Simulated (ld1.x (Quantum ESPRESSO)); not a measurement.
## Pseudopotential generation for Bi

System: bismuth (Bi, Z = 83), core [Xe] 4f14 5d10, reference valence 6s2 6p1 (an ion of charge +2), valence charge 5.
Method: PAW potential, PBEsol, non-relativistic, made with ld1.x (Quantum ESPRESSO) 7.5.

**The input**
```
 &input
   title='Bi', zed=83., rel=0, dft='PBESOL', iswitch=3,
   config='[Xe] 4f14 5d10 6s2 6p1 6d-2',
   nld=3, rlderiv=2.95, eminld=-4.0, emaxld=5.0, deld=0.02
 /
 &inputp
   pseudotype=3, lpaw=.true., tm=.true., lloc=-1, rcloc=1.65,
   nlcc=.true., rcore=2.05,
   which_augfun='PSQ', rmatch_augfun_nc=.true.,
   file_pseudopw='Bi.UPF', file_wfcaegen='ae.wfc', file_wfcncgen='nc.wfc', file_beta='beta', file_chi='chi', file_wfcusgen='us.wfc'
 /
6
6S  1  0   2.00   0.00  1.70  2.30  0.0
6S  1  0   0.00  -1.60  1.70  2.30  0.0
6P  2  1   1.00   0.00  2.35  2.70  0.0
6P  2  1   0.00  -0.75  2.35  2.70  0.0
6D  3  2  -2.00   0.35  1.55  2.05  0.0
6D  3  2  -2.00   2.05  1.55  2.05  0.0
 &test
   configts(1)='6s2 6p1'
 /
```

Hardware: 1 CPU thread, shared host.

Run as:
```bash
ld1.x < Bi.in > Bi.out
```

**Log**
```
     Program LD1 v.7.5
     --------------------------- All-electron run ----------------------------

     Bi

     atomic number is 83.00
     dft =PBESOL   lsd =0 sic =0 latt =0  beta=0.20 tr2=1.0E-14
     Exchange-correlation= PBESOL
                           (   1   4  10   8   0   0   0)
     mesh =1283 r(mesh) = 100.09897 a.u. xmin = -7.00 dx = 0.01250
     1 Ry =  13.60569312 eV

     n l     nl                  e(Ry)          e(Ha)          e(eV)
     1 0     1S 1( 2.00)     -5954.5965     -2977.2982    -81016.4125
     2 0     2S 1( 2.00)     -1007.4449      -503.7224    -13706.9857
     2 1     2P 1( 6.00)      -970.7786      -485.3893    -13208.1161
     3 0     3S 1( 2.00)      -242.5547      -121.2774     -3300.1250
     3 1     3P 1( 6.00)      -225.0401      -112.5200     -3061.8260
     4 0     4S 1( 2.00)       -55.4567       -27.7284      -754.5269
     4 1     4P 1( 6.00)       -47.7286       -23.8643      -649.3810
     3 2     3D 1(10.00)      -192.3160       -96.1580     -2616.5926
     5 0     5S 1( 2.00)       -10.4837        -5.2419      -142.6386
     5 1     5P 1( 6.00)        -7.8445        -3.9222      -106.7295
     4 2     4D 1(10.00)       -33.4367       -16.7183      -454.9289
     4 3     4F 1(14.00)       -14.0123        -7.0062      -190.6475
     5 2     5D 1(10.00)        -3.5273        -1.7637       -47.9916
     6 0     6S 1( 2.00)        -1.9716        -0.9858       -26.8244
     6 1     6P 1( 1.00)        -1.4015        -0.7008       -19.0686

     final scf error:  5.8E-15 reached in  36 iterations

     Etot =  -40187.569516 Ry,  -20093.784758 Ha, -546779.738189 eV

     Ekin =   40177.574580 Ry,   20088.787290 Ha,  546643.750158 eV
     Encl =  -95512.204627 Ry,  -47756.102313 Ha,-1299509.745652 eV
     Eh   =   15876.456472 Ry,    7938.228236 Ha,  216010.194643 eV
     Exc  =    -729.395941 Ry,    -364.697970 Ha,   -9923.937338 eV

     normalization and overlap integrals

     s(1S/1S) =  1.000000  <r> =   0.0182  <r2> =    0.0004  r(max) =   0.0120
     s(2S/2S) =  1.000000  <r> =   0.0767  <r2> =    0.0069  r(max) =   0.0660
     s(2P/2P) =  1.000000  <r> =   0.0647  <r2> =    0.0051  r(max) =   0.0507
     s(3S/3S) =  1.000000  <r> =   0.1926  <r2> =    0.0422  r(max) =   0.1793
     s(3P/3P) =  1.000000  <r> =   0.1832  <r2> =    0.0388  r(max) =   0.1684
     s(4S/4S) =  1.000000  <r> =   0.4200  <r2> =    0.1985  r(max) =   0.3940
     s(4P/4P) =  1.000000  <r> =   0.4222  <r2> =    0.2021  r(max) =   0.3940
     s(3D/3D) =  1.000000  <r> =   0.1595  <r2> =    0.0297  r(max) =   0.1312
     s(5S/5S) =  1.000000  <r> =   0.9249  <r2> =    0.9574  r(max) =   0.8553
     s(5P/5P) =  1.000000  <r> =   0.9884  <r2> =    1.0998  r(max) =   0.8991
     s(4D/4D) =  1.000000  <r> =   0.4253  <r2> =    0.2083  r(max) =   0.3843
     s(4F/4F) =  1.000000  <r> =   0.4318  <r2> =    0.2216  r(max) =   0.3391
     s(5D/5D) =  1.000000  <r> =   1.2066  <r2> =    1.6753  r(max) =   1.0316
     s(6S/6S) =  1.000000  <r> =   2.2999  <r2> =    5.9131  r(max) =   2.0517
     s(6P/6P) =  1.000000  <r> =   2.6801  <r2> =    8.0620  r(max) =   2.3541

     ------------------------ End of All-electron run ------------------------

     --------------------- Generating PAW atomic setup --------------------

      Generating local potential from pseudized AE potential:
      Matching radius rcloc =   1.6500

      Local pseudo, rcloc= 1.659 Estimated cut-off energy=     8.74 Ry

      Computing core charge for nlcc:

       r > 2.05 : true rho core
       r < 2.05 : rho core = a sin(br)/r    a=   2.10  b=   1.34

      Integrated core pseudo-charge :   3.94
      Wfc-us  6S rcutus= 2.296  Estimated cut-off energy=     8.89 Ry
      Wfc-us  6S rcutus= 2.296  Estimated cut-off energy=     9.51 Ry
      Wfc-us  6P rcutus= 2.668  Estimated cut-off energy=    10.88 Ry
      Wfc-us  6P rcutus= 2.668  Estimated cut-off energy=    12.30 Ry
      Wfc-us  6D rcutus= 2.026  Estimated cut-off energy=    24.68 Ry
      Wfc-us  6D rcutus= 2.026  Estimated cut-off energy=    26.71 Ry

     Required augmentation: PSQ   radius:    2.700000

     Q pseudized with Bessel functions
     Expected ecutrho=     159.1370 due to l1=  2   l2=  2

 %%%%%%%%%%%%%%%%%%%%%%%%%%%%%%%%%%%%%%%%%%%%%%%%%%%%%%%%%%%%%%%%%%%%%%%%%%%%%%
     Error in routine new_paw_hamiltonian (1):
     negative rho
 %%%%%%%%%%%%%%%%%%%%%%%%%%%%%%%%%%%%%%%%%%%%%%%%%%%%%%%%%%%%%%%%%%%%%%%%%%%%%%

     stopping ...
```

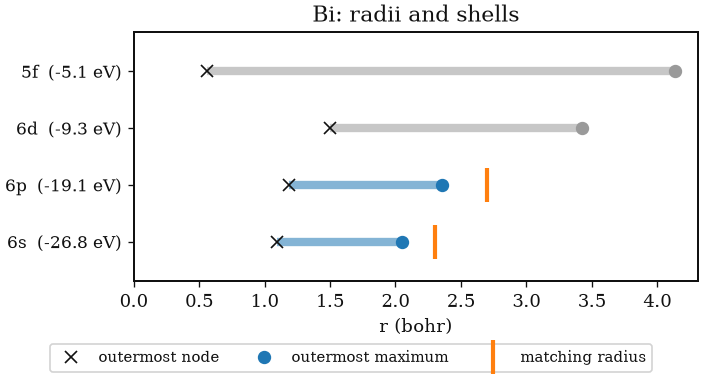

**Figure 1.** Outer shells of the all-electron reference atom: each bar runs from the outermost node (or the nucleus) to the outermost maximum of u(r); the tick is the radius chosen for the pseudo-wave. Shells without a tick have no pseudo-wave of their own. Levels, nodes and maxima are from ld1.x, non-relativistic.

- Radii against the shells: 6s: 2.30 bohr, outside the maximum; 6p: 2.70 bohr, outside the maximum.

**What the run reported**

- outcome: ended with an error

**Diagnosis**

The generator stopped with the message “new_paw_hamiltonian: negative rho”. In words: the spherical valence density built from the smooth waves and the augmentation charge turned negative at some radius.

Cost: the run behind this lasted 0.2 s of wall time on one thread (processor not recorded).
